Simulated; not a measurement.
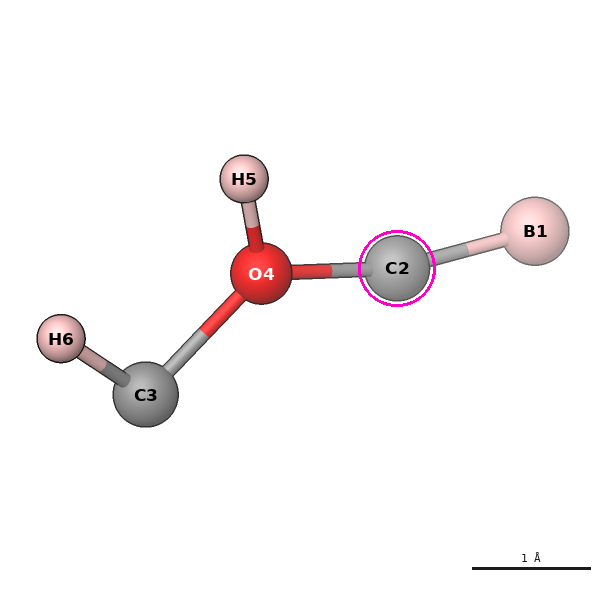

Orthographic view. Depth is shown by fading: the farther an atom, the more it takes the colour of the background. State: neutral, doublet. The geometry was computed by an optimisation with PBE0-D4/def2-TZVP. No frequency run is at hand to confirm it as a minimum.

**Name the neighbours of the circled atom.**

The circled atom is C2; it is bonded to B1, O4.

**Which atom is farthest from the viewer?**

B1, 1.1 Å behind the mean position.

**What is the shortest path along bonds from the circled atom to H6?**

C2–O4–C3–H6, 3 bonds; through space the two are 3.23 Å apart.

**Which two atoms are farthest apart in space?**

B1 and H6, 4.55 Å.

Timing: the PBE0-D4/def2-TZVP run behind this (6 atoms in its input) took 20 s (wall time) on 2 threads of AMD EPYC 9B45. The host was shared with other jobs. The program was a development build.
